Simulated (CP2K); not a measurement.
# PM3 run of GaH3S2O (SMILES [OH][Ga]([SH])[SH])

What is the energy difference between two shapes of GaH3S2O at PM3? 

The calculation is run with CP2K 2026.2.

3 further runs of the same task are left out: 1 that didn't finish, 2 set aside as unsound or not needed.

## 1. Starting point

GaH3S2O: 7 atoms, total charge 0, spin state singlet. As SMILES, `[OH][Ga]([SH])[SH]`. The coordinates come from a PBE0-D4/def2-TZVP relaxation. This is one conformer, not always the lowest.

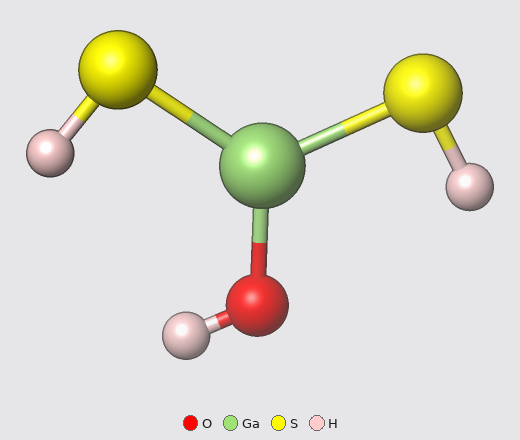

The structure, seen from a chosen angle (oxygen red, gallium green, sulfur yellow, hydrogen pink).

## 2. Energy and gradient at PM3

job.py reads:

```python
import numpy as np
from ase import Atoms
from ase.calculators.cp2k import CP2K

atoms = Atoms(['O', 'Ga', 'S', 'S', 'H', 'H', 'H'],
              positions=[(-1.345900, 0.632100, 0.190200),
                         (0.263800, -0.126000, 0.092900),
                         (1.250500, -0.524600, 2.000500),
                         (1.232600, -0.644600, -1.808500),
                         (-1.765800, 0.796400, -0.656500),
                         (0.212000, -0.018300, 2.688700),
                         (0.213900, -0.182900, -2.553100)])
atoms.set_cell([15.0, 13.4, 17.2])
atoms.center()
inp = """
&FORCE_EVAL
    METHOD QS
    &DFT
        &QS
            METHOD PM3
            EPS_DEFAULT 1.0E-10
            &SE
                &COULOMB
                    CUTOFF [angstrom] 50
                    RC_RANGE [angstrom] 0
                &END COULOMB
                &EXCHANGE
                    CUTOFF [angstrom] 50
                    RC_RANGE [angstrom] 0
                &END EXCHANGE
            &END SE
        &END QS
        &POISSON
            PERIODIC NONE
            POISSON_SOLVER ANALYTIC
        &END POISSON
        # self-consistent field
        &SCF
            SCF_GUESS ATOMIC
            EPS_SCF 1.0E-07
            MAX_SCF 150
            ADDED_MOS 8
            &DIAGONALIZATION
                ALGORITHM STANDARD
            &END DIAGONALIZATION
            &MIXING
                METHOD DIRECT_P_MIXING
                ALPHA 0.4
            &END MIXING
        &END SCF
        # extra output
        &PRINT
            &MOMENTS
                PERIODIC F
                REFERENCE COM
                MAX_MOMENT 1
            &END MOMENTS
            &MO ON
                ENERGIES T
                OCCUPATION_NUMBERS T
                NDIGITS 6
                &EACH
                    QS_SCF 0
                &END EACH
                ADD_LAST NUMERIC
            &END MO
            &HIRSHFELD OFF
            &END HIRSHFELD
        &END PRINT
    &END DFT
    &SUBSYS
    &END SUBSYS
&END FORCE_EVAL
"""
calc = CP2K(command="cp2k.psmp -s", label="gas", inp=inp, basis_set=None, basis_set_file=None, potential_file=None, pseudo_potential=None, xc=None, cutoff=None, max_scf=None, charge=None, uks=False,
            force_eval_method=None, print_level="LOW", poisson_solver=None, stress_tensor=False)
atoms.calc = calc
e = atoms.get_potential_energy()
f = atoms.get_forces()
print(f"energy = {e:.6f} eV")
print("forces (eV/angstrom):")
for s, v in zip(atoms.get_chemical_symbols(), f):
    print(f"{s:2s} {v[0]:10.5f} {v[1]:10.5f} {v[2]:10.5f}")
```

Run with:

```
OMP_NUM_THREADS=1 python job.py
```

Standard output:

```text
energy = -771.424322 eV
forces (eV/angstrom):
O    -0.11125    0.01472   -1.00804
Ga    0.40544   -0.18733    0.06834
S    -0.33497    0.16029    0.11924
S    -0.37550    0.17535   -0.08438
H    -0.06179    0.05855    0.80230
H     0.22501   -0.10330    0.05167
H     0.25305   -0.11828    0.05087
```

gas.out:

```text
CP2K| version string:                                       CP2K version 2026.2
 CP2K| Input file name                                                   gas.inp

 GLOBAL| Basis set file name                                           BASIS_SET
 GLOBAL| Potential file name                                           POTENTIAL
 GLOBAL| Coordinate file name                                      __STD_INPUT__
 GLOBAL| Method name                                                        CP2K
 GLOBAL| Project name                                                        gas
 GLOBAL| Run type                                                   ENERGY_FORCE
 GLOBAL| FFT library                                                       FFTW3
 GLOBAL| Diagonalization library                                       ScaLAPACK
 GLOBAL| Global print level                                                  LOW
 GLOBAL| Total number of message passing processes                             1
 GLOBAL| Number of threads for this process                                    1
 GLOBAL| CPU model name                                                  UNKNOWN

 GENERATE|  Preliminary Number of Bonds generated:                             0
 GENERATE|  Achieved consistency in connectivity generation.

 *** WARNING in qs_kind_types.F:2264 :: Information provided in the input ***
 *** file regarding BASIS for KIND <O> will be ignored!                   ***

 *** WARNING in qs_kind_types.F:2264 :: Information provided in the input ***
 *** file regarding BASIS for KIND <Ga> will be ignored!                  ***

 *** WARNING in qs_kind_types.F:2264 :: Information provided in the input ***
 *** file regarding BASIS for KIND <S> will be ignored!                   ***

 *** WARNING in qs_kind_types.F:2264 :: Information provided in the input ***
 *** file regarding BASIS for KIND <H> will be ignored!                   ***

[... 12 lines left out ...]
 *** WARNING in qs_environment.F:2210 :: More added MOs requested than     ***
[... 2 lines left out ...]
 *** warning.                                                              ***
[... 42 lines left out ...]
  Step     Update method      Time    Convergence         Total energy    Change
[... 30 lines left out ...]
  *** SCF run converged in    28 steps ***
[... 6 lines left out ...]
  Total energy [eV]:                                         -771.42432188177816
[... 2 lines left out ...]
  Heat of formation [kcal/mol]:                               -15.47574998838738
[... 13 lines left out ...]
 SE_DIPOLE| Dipole type                                             non-periodic
 SE_DIPOLE| Moment [a.u.]           0.70294059      -0.31884758       0.31046395
 SE_DIPOLE| Moment [Debye]          1.78669658      -0.81042964       0.78912058
 SE_DIPOLE| Derivative [a.u.]       0.00000000       0.00000000       0.00000000

 ENERGY| Total FORCE_EVAL ( QS ) energy [hartree]            -28.349323428323615

 -------------------------------------------------------------------------------
 -                                                                             -
 -                                T I M I N G                                  -
 -                                                                             -
 -------------------------------------------------------------------------------
 SUBROUTINE                       CALLS  ASD         SELF TIME        TOTAL TIME
                                MAXIMUM       AVERAGE  MAXIMUM  AVERAGE  MAXIMUM
 CP2K                                 1  1.0    0.037    0.037    0.077    0.077
 qs_forces                            1  2.0    0.000    0.000    0.030    0.030
 qs_energies                          1  3.0    0.000    0.000    0.028    0.028
 scf_env_do_scf                       1  4.0    0.000    0.000    0.027    0.027
 scf_env_do_scf_inner_loop           28  5.0    0.001    0.001    0.027    0.027
 qs_scf_new_mos                      28  6.0    0.000    0.000    0.019    0.019
 calculate_dm_sparse                 28  7.0    0.000    0.000    0.012    0.012
 cp_dbcsr_plus_fm_fm_t               28  8.0    0.000    0.000    0.012    0.012
 dbcsr_multiply_generic              28  9.0    0.001    0.001    0.009    0.009
 read_input                           1  2.0    0.004    0.004    0.006    0.006
 rebuild_ks_matrix                   29  6.9    0.000    0.000    0.006    0.006
 qs_ks_update_qs_env                 28  6.0    0.000    0.000    0.006    0.006
 build_se_fock_matrix                29  7.9    0.000    0.000    0.006    0.006
 make_m2s                            56 10.0    0.000    0.000    0.005    0.005
 build_fock_matrix_coulomb           29  8.9    0.001    0.001    0.004    0.004
 -------------------------------------------------------------------------------

 -------------------------------------------------------------------------------
```

Wall time 0.72 s (1 thread of Arm Neoverse V2, shared host).

## 3. The distorted shape

calc.py reads:

```python
import numpy as np
from ase import Atoms
from ase.calculators.cp2k import CP2K

atoms = Atoms(['O', 'Ga', 'S', 'S', 'H', 'H', 'H'],
              positions=[(-1.326337, 0.609022, 0.162290),
                         (0.195010, -0.146676, 0.071338),
                         (1.161365, -0.571586, 2.038289),
                         (1.162093, -0.650292, -1.857941),
                         (-1.836621, 0.835958, -0.603666),
                         (0.245344, -0.003132, 2.569610),
                         (0.210917, -0.275214, -2.545082)])
atoms.set_cell([15.0, 13.5, 17.1])
atoms.center()
template = """
&FORCE_EVAL
   METHOD Quickstep
   &DFT
      &QS
         METHOD PM3
         EPS_DEFAULT 1.0E-10
         &SE
            &COULOMB
               CUTOFF [angstrom] 50
               RC_RANGE [angstrom] 0
            &END COULOMB
            &EXCHANGE
               CUTOFF [angstrom] 50
               RC_RANGE [angstrom] 0
            &END EXCHANGE
         &END SE
      &END QS
      # cluster boundary conditions
      &POISSON
         PERIODIC NONE
         POISSON_SOLVER ANALYTIC
      &END POISSON
      &SCF
         SCF_GUESS ATOMIC
         EPS_SCF 1.0E-07
         MAX_SCF 150
         ADDED_MOS 8
         &DIAGONALIZATION
            ALGORITHM STANDARD
         &END DIAGONALIZATION
         &MIXING
            METHOD DIRECT_P_MIXING
            ALPHA 0.4
         &END MIXING
      &END SCF
      # extra output
      &PRINT
         &MOMENTS
            PERIODIC F
            REFERENCE COM
            MAX_MOMENT 1
         &END MOMENTS
         &MO ON
            ENERGIES T
            OCCUPATION_NUMBERS T
            NDIGITS 6
            &EACH
               QS_SCF 0
            &END EACH
            ADD_LAST NUMERIC
         &END MO
         &HIRSHFELD OFF
         &END HIRSHFELD
      &END PRINT
   &END DFT
   &SUBSYS
   &END SUBSYS
&END FORCE_EVAL
"""
calc = CP2K(command="cp2k.psmp -s", label="run", inp=template, basis_set=None, basis_set_file=None, potential_file=None, pseudo_potential=None, xc=None, cutoff=None, max_scf=None, charge=None, uks=False,
            force_eval_method=None, print_level="LOW", poisson_solver=None, stress_tensor=False)
atoms.calc = calc
e = atoms.get_potential_energy()
f = atoms.get_forces()
print(f"energy = {e:.6f} eV")
print("forces (eV/angstrom):")
for s, v in zip(atoms.get_chemical_symbols(), f):
    print(f"{s:2s} {v[0]:10.5f} {v[1]:10.5f} {v[2]:10.5f}")
```

Run with:

```
OMP_NUM_THREADS=1 python calc.py
```

Standard output:

```text
energy = -771.158710 eV
forces (eV/angstrom):
O    -4.06821    2.00109   -0.20091
Ga    4.50524   -2.24691   -0.35582
S     1.16465   -0.74387   -0.95236
S     0.67985   -0.25377    0.77191
H    -0.17896    0.10375    0.30870
H    -1.30586    0.83616    1.17910
H    -0.79671    0.30355   -0.75061
```

run.out:

```text
CP2K| version string:                                       CP2K version 2026.2
 CP2K| Input file name                                                   run.inp

 GLOBAL| Basis set file name                                           BASIS_SET
 GLOBAL| Potential file name                                           POTENTIAL
 GLOBAL| Coordinate file name                                      __STD_INPUT__
 GLOBAL| Method name                                                        CP2K
 GLOBAL| Project name                                                        run
 GLOBAL| Run type                                                   ENERGY_FORCE
 GLOBAL| FFT library                                                       FFTW3
 GLOBAL| Diagonalization library                                       ScaLAPACK
 GLOBAL| Global print level                                                  LOW
 GLOBAL| Total number of message passing processes                             1
 GLOBAL| Number of threads for this process                                    1
 GLOBAL| CPU model name                                                  UNKNOWN

 GENERATE|  Preliminary Number of Bonds generated:                             0
 GENERATE|  Achieved consistency in connectivity generation.

 *** WARNING in qs_kind_types.F:2264 :: Information provided in the input ***
 *** file regarding BASIS for KIND <O> will be ignored!                   ***

 *** WARNING in qs_kind_types.F:2264 :: Information provided in the input ***
 *** file regarding BASIS for KIND <Ga> will be ignored!                  ***

 *** WARNING in qs_kind_types.F:2264 :: Information provided in the input ***
 *** file regarding BASIS for KIND <S> will be ignored!                   ***

 *** WARNING in qs_kind_types.F:2264 :: Information provided in the input ***
 *** file regarding BASIS for KIND <H> will be ignored!                   ***

[... 12 lines left out ...]
 *** WARNING in qs_environment.F:2210 :: More added MOs requested than     ***
[... 2 lines left out ...]
 *** warning.                                                              ***
[... 42 lines left out ...]
  Step     Update method      Time    Convergence         Total energy    Change
[... 29 lines left out ...]
  *** SCF run converged in    27 steps ***
[... 6 lines left out ...]
  Total energy [eV]:                                         -771.15871043199172
[... 2 lines left out ...]
  Heat of formation [kcal/mol]:                                -9.35060396059373
[... 13 lines left out ...]
 SE_DIPOLE| Dipole type                                             non-periodic
 SE_DIPOLE| Moment [a.u.]           0.73711114      -0.34776298       0.31943587
 SE_DIPOLE| Moment [Debye]          1.87354946      -0.88392525       0.81192491
 SE_DIPOLE| Derivative [a.u.]       0.00000000       0.00000000       0.00000000

 ENERGY| Total FORCE_EVAL ( QS ) energy [hartree]            -28.339562386724765

 -------------------------------------------------------------------------------
 -                                                                             -
 -                                T I M I N G                                  -
 -                                                                             -
 -------------------------------------------------------------------------------
 SUBROUTINE                       CALLS  ASD         SELF TIME        TOTAL TIME
                                MAXIMUM       AVERAGE  MAXIMUM  AVERAGE  MAXIMUM
 CP2K                                 1  1.0    0.039    0.039    0.077    0.077
 qs_forces                            1  2.0    0.000    0.000    0.029    0.029
 qs_energies                          1  3.0    0.000    0.000    0.027    0.027
 scf_env_do_scf                       1  4.0    0.000    0.000    0.026    0.026
 scf_env_do_scf_inner_loop           27  5.0    0.001    0.001    0.026    0.026
 qs_scf_new_mos                      27  6.0    0.000    0.000    0.018    0.018
 calculate_dm_sparse                 27  7.0    0.000    0.000    0.011    0.011
 cp_dbcsr_plus_fm_fm_t               27  8.0    0.000    0.000    0.011    0.011
 dbcsr_multiply_generic              27  9.0    0.001    0.001    0.008    0.008
 read_input                           1  2.0    0.004    0.004    0.006    0.006
 rebuild_ks_matrix                   28  6.9    0.000    0.000    0.006    0.006
 build_se_fock_matrix                28  7.9    0.000    0.000    0.006    0.006
 qs_ks_update_qs_env                 27  6.0    0.000    0.000    0.006    0.006
 make_m2s                            54 10.0    0.000    0.000    0.005    0.005
 build_fock_matrix_coulomb           28  8.9    0.001    0.001    0.004    0.004
 -------------------------------------------------------------------------------

 -------------------------------------------------------------------------------
```

Run time: 0.72 s. Hardware: 1 thread of Arm Neoverse V2, shared host.

## 4. What came out

Level: PM3.

| quantity | value |
| --- | --- |
| first shape: total energy | -28.34932 Eh |
| first shape: dipole moment | 2.11 D |
| first shape: HOMO energy | -9.99 eV |
| first shape: LUMO energy | -3.16 eV |
| first shape: HOMO–LUMO gap | 6.83 eV |
| first shape: heat of formation | -15.5 kcal/mol |
| distorted shape: total energy | -28.33956 Eh |
| distorted shape: dipole moment | 2.23 D |
| distorted shape: HOMO energy | -9.90 eV |
| distorted shape: LUMO energy | -3.12 eV |
| distorted shape: HOMO–LUMO gap | 6.78 eV |
| distorted shape: heat of formation | -9.4 kcal/mol |
| energy change with the atoms displaced | 0.266 eV |

**Reading.** With the atoms displaced the energy rises by 0.27 eV (25.6 kJ/mol). The first shape isn't relaxed at this level, so the change isn't measured from a minimum.
